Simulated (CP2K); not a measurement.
# AlCNClOF (SMILES O=C=[N][Al]([F])[Cl]): PBE/DZVP-MOLOPT-SR-GTH (core potential)

Aim: the vertical ionisation energy of AlCNClOF at PBE/DZVP-MOLOPT-SR-GTH (core potential), from 2 runs. 

The results are computed with CP2K 2026.2.

1 further run of the same task is left out (set aside as unsound or not needed).

### 1 Starting point

The species is AlCNClOF (6 atoms), meant as a singlet with charge 0. As SMILES, `O=C=[N][Al]([F])[Cl]`. Geometry: relaxed at PBE0-D4/def2-TZVP. This is one conformer, not always the lowest.

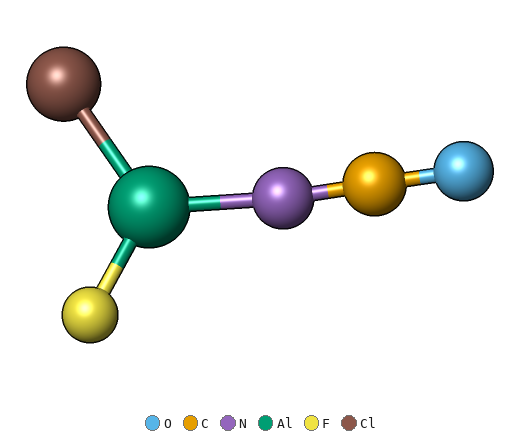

The structure, seen from a chosen angle (oxygen blue, carbon amber, nitrogen purple, aluminium teal, fluorine yellow, chlorine brown).

### 2 A single-point energy at PBE/DZVP-MOLOPT-SR-GTH (core potential)

File gas.inp:

```
&GLOBAL
    PROJECT_NAME gas
    RUN_TYPE ENERGY
    PRINT_LEVEL MEDIUM
&END GLOBAL

&FORCE_EVAL
    METHOD QS
    &DFT
        BASIS_SET_FILE_NAME BASIS_MOLOPT
        POTENTIAL_FILE_NAME GTH_POTENTIALS
        CHARGE 0
        MULTIPLICITY 1
        &QS
            METHOD GPW
            EPS_DEFAULT 1.0E-10
        &END QS
        &MGRID
            CUTOFF 400
            REL_CUTOFF 50
            NGRIDS 4
        &END MGRID
        &POISSON
            PERIODIC NONE
            POISSON_SOLVER MULTIPOLE
        &END POISSON
        &SCF
            SCF_GUESS ATOMIC
            EPS_SCF 1.0E-06
            MAX_SCF 30
            &OT ON
                MINIMIZER DIIS
                PRECONDITIONER FULL_ALL
            &END OT
            &OUTER_SCF
                EPS_SCF 1.0E-06
                MAX_SCF 10
            &END OUTER_SCF
        &END SCF
        &XC
            &XC_FUNCTIONAL PBE
            &END XC_FUNCTIONAL
        &END XC
        &PRINT
            &MOMENTS
                PERIODIC F
                REFERENCE COM
                MAX_MOMENT 1
            &END MOMENTS
            &MO_CUBES
                NLUMO 3
                NHOMO -1
                WRITE_CUBE F
            &END MO_CUBES
            &HIRSHFELD OFF
            &END HIRSHFELD
        &END PRINT
    &END DFT
    &SUBSYS
        &CELL
            ABC [angstrom] 10.1 10.2 11.1
            PERIODIC NONE
        &END CELL
        &COORD
            O      3.497400     4.476100     7.580850
            C      4.188900     4.532700     6.648550
            N      4.902000     4.581100     5.688750
            Al     5.918200     4.810500     4.293550
            F      6.602600     3.509200     3.584550
            Cl     6.273400     6.690800     3.519150
        &END COORD
        &KIND O
            BASIS_SET DZVP-MOLOPT-SR-GTH-q6
            POTENTIAL GTH-PBE-q6
        &END KIND
        &KIND C
            BASIS_SET DZVP-MOLOPT-SR-GTH-q4
            POTENTIAL GTH-PBE-q4
        &END KIND
        &KIND N
            BASIS_SET DZVP-MOLOPT-SR-GTH-q5
            POTENTIAL GTH-PBE-q5
        &END KIND
        &KIND Al
            BASIS_SET DZVP-MOLOPT-SR-GTH-q3
            POTENTIAL GTH-PBE-q3
        &END KIND
        &KIND F
            BASIS_SET DZVP-MOLOPT-SR-GTH-q7
            POTENTIAL GTH-PBE-q7
        &END KIND
        &KIND Cl
            BASIS_SET DZVP-MOLOPT-SR-GTH-q7
            POTENTIAL GTH-PBE-q7
        &END KIND
    &END SUBSYS
&END FORCE_EVAL
```

On the command line:

```console
$ OMP_NUM_THREADS=1 cp2k.psmp -i gas.inp -o gas.out
```

The program printed, cut to the lines that bear on the results:

```text
CP2K| version string:                                       CP2K version 2026.2
[...]
 GLOBAL| Method name                                                        CP2K
[...]
 GLOBAL| Run type                                                         ENERGY
[...]
 DFT| Spin restricted Kohn-Sham (RKS) calculation                            RKS
 DFT| Multiplicity                                                             1
[...]
 DFT| Charge                                                                   0
[...]
 FUNCTIONAL| PBE:
 QS| Method:                                                                 GPW
[...]
 QS| Density cutoff [a.u.]:                                                200.0
[...]
 QS| Relative density cutoff [a.u.]:                                        25.0
[...]
                             - Atoms:                                          6
[...]
                             - Spherical basis functions:                     78
[...]
 Number of electrons:                                                         32
[...]
     1 OT DIIS     0.15E+00    1.4     0.18768075       -70.3871041374 -7.04E+01
[...]
     6 OT DIIS     0.15E+00    1.5     0.00000027       -73.0978024937 -8.83E-11
  *** SCF run converged in     6 steps ***
[...]
  Overlap energy of the core charge distribution:               0.00000429403152
  Self energy of the core charge distribution:               -183.37993020071582
  Core Hamiltonian energy:                                     50.56779401135290
  Hartree energy:                                              75.89536709663791
  Exchange-correlation energy:                                -16.18103769505340
  Total energy:                                               -73.09780249374688
[...]
                     Mulliken Population Analysis
 #  Atom  Element  Kind  Atomic population                           Net charge
       1     O        1          6.113304                             -0.113304
       2     C        2          3.577133                              0.422867
       3     N        3          5.496198                             -0.496198
       4     Al       4          2.193296                              0.806704
       5     F        5          7.396124                             -0.396124
       6     Cl       6          7.223944                             -0.223944
 # Total charge                             32.000000                 -0.000000
[...]
  Dipole moment [Debye]
    X=  0.2748989E+00 Y=  0.5150477E+00 Z= -0.4486115E+00  Total=      0.7362716
[...]
 HOMO - LUMO gap [eV] :    5.850539
 ENERGY| Total FORCE_EVAL ( QS ) energy [hartree]            -73.097802493746883
[...]
```

Wall time 58 s (1 thread of Arm Neoverse V1, shared host); peak memory 0.85 GiB.

### 3 The doublet cation

File molecule.xyz:

```xyz
6

O     -1.726000    -0.301300     2.353900
C     -1.034500    -0.244700     1.421600
N     -0.321400    -0.196300     0.461800
Al     0.694800     0.033100    -0.933400
F      1.379200    -1.268200    -1.642400
Cl     1.050000     1.913400    -1.707800
```

File gas.inp:

```
&GLOBAL
  PROJECT gas
  RUN_TYPE ENERGY
  PRINT_LEVEL MEDIUM
&END GLOBAL

&FORCE_EVAL
  METHOD QS
  &DFT
    BASIS_SET_FILE_NAME BASIS_MOLOPT
    POTENTIAL_FILE_NAME GTH_POTENTIALS
    CHARGE 1
    MULTIPLICITY 2
    LSD T
    &QS
      METHOD GPW
      EPS_DEFAULT 1.0E-10
    &END QS
    &MGRID
      CUTOFF 400
      REL_CUTOFF 50
      NGRIDS 4
    &END MGRID
    &POISSON
      PERIODIC NONE
      POISSON_SOLVER MULTIPOLE
    &END POISSON
    &SCF
      SCF_GUESS ATOMIC
      EPS_SCF 1.0E-05
      MAX_SCF 40
      &OT ON
        MINIMIZER DIIS
        PRECONDITIONER FULL_ALL
      &END OT
      &OUTER_SCF
        EPS_SCF 1.0E-05
        MAX_SCF 2
      &END OUTER_SCF
    &END SCF
    &XC
      &XC_FUNCTIONAL PBE
      &END XC_FUNCTIONAL
    &END XC
    &PRINT
      &MOMENTS
        PERIODIC F
        REFERENCE COM
        MAX_MOMENT 1
      &END MOMENTS
      &MO_CUBES
        NLUMO 2
        NHOMO -1
        WRITE_CUBE F
      &END MO_CUBES
      &HIRSHFELD OFF
      &END HIRSHFELD
    &END PRINT
  &END DFT
  &SUBSYS
    &CELL
      ABC [angstrom] 10.1 10.2 11.1
      PERIODIC NONE
    &END CELL
    &TOPOLOGY
      COORD_FILE_NAME molecule.xyz
      COORD_FILE_FORMAT XYZ
      &CENTER_COORDINATES
      &END CENTER_COORDINATES
    &END TOPOLOGY
    &KIND O
      BASIS_SET DZVP-MOLOPT-SR-GTH-q6
      POTENTIAL GTH-PBE-q6
    &END KIND
    &KIND C
      BASIS_SET DZVP-MOLOPT-SR-GTH-q4
      POTENTIAL GTH-PBE-q4
    &END KIND
    &KIND N
      BASIS_SET DZVP-MOLOPT-SR-GTH-q5
      POTENTIAL GTH-PBE-q5
    &END KIND
    &KIND Al
      BASIS_SET DZVP-MOLOPT-SR-GTH-q3
      POTENTIAL GTH-PBE-q3
    &END KIND
    &KIND F
      BASIS_SET DZVP-MOLOPT-SR-GTH-q7
      POTENTIAL GTH-PBE-q7
    &END KIND
    &KIND Cl
      BASIS_SET DZVP-MOLOPT-SR-GTH-q7
      POTENTIAL GTH-PBE-q7
    &END KIND
  &END SUBSYS
&END FORCE_EVAL
```

On the command line:

```console
$ OMP_NUM_THREADS=1 cp2k.psmp -i gas.inp -o gas.out
```

The program printed, cut to the lines that bear on the results:

```text
CP2K| version string:                                       CP2K version 2026.2
[...]
 GLOBAL| Method name                                                        CP2K
[...]
 GLOBAL| Run type                                                         ENERGY
[...]
 DFT| Spin unrestricted (spin-polarized) Kohn-Sham calculation               UKS
 DFT| Multiplicity                                                             2
[...]
 DFT| Charge                                                                   1
[...]
 FUNCTIONAL| PBE:
 QS| Method:                                                                 GPW
[...]
 QS| Density cutoff [a.u.]:                                                200.0
[...]
 QS| Relative density cutoff [a.u.]:                                        25.0
[...]
                             - Atoms:                                          6
[...]
                             - Spherical basis functions:                     78
[...]
 Number of electrons:                                                         16
[...]
     1 OT DIIS     0.15E+00    2.5     0.09748621       -69.8771718858 -6.99E+01
[...]
     9 OT DIIS     0.15E+00    2.6     0.00000645       -72.7001477669 -3.87E-07
  *** SCF run converged in     9 steps ***
[...]
  Overlap energy of the core charge distribution:               0.00000429403152
  Self energy of the core charge distribution:               -183.37993020071582
  Core Hamiltonian energy:                                     50.15520109817211
  Hartree energy:                                              76.33597600822800
  Exchange-correlation energy:                                -15.81139896664070
  Total energy:                                               -72.70014776692487
[...]
  Dipole moment [Debye]
    X= -0.1271832E+01 Y=  0.1031015E+01 Z=  0.1534277E+01  Total=      2.2437810
[...]
 HOMO - LUMO gap [eV] :    0.432902
 ENERGY| Total FORCE_EVAL ( QS ) energy [hartree]            -72.700147766924871
[...]
```

Wall time 2.3 min (1 thread of Arm Neoverse V1, shared host); peak memory 1.1 GiB.

### 4 What came out

At PBE/DZVP-MOLOPT-SR-GTH (core potential):

| quantity | value |
| --- | --- |
| singlet AlCNClOF: total energy | -73.09780 Eh |
| singlet AlCNClOF: dipole moment | 0.74 D |
| singlet AlCNClOF: HOMO energy | -7.72 eV |
| singlet AlCNClOF: LUMO energy | -1.87 eV |
| singlet AlCNClOF: HOMO–LUMO gap | 5.85 eV |
| doublet cation: total energy | -72.70015 Eh |
| doublet cation: HOMO energy (highest over α and β) | -14.25 eV |
| doublet cation: LUMO energy (lowest over α and β) | -13.82 eV |
| doublet cation: ⟨S²⟩ | 0.756 |
| vertical ionisation energy (to the doublet cation) | 10.821 eV |

What this shows: Removing an electron at fixed nuclei costs 10.82 eV (1044 kJ/mol). The negative HOMO energy of the first species, 7.72 eV, lies 3.10 eV below that difference.
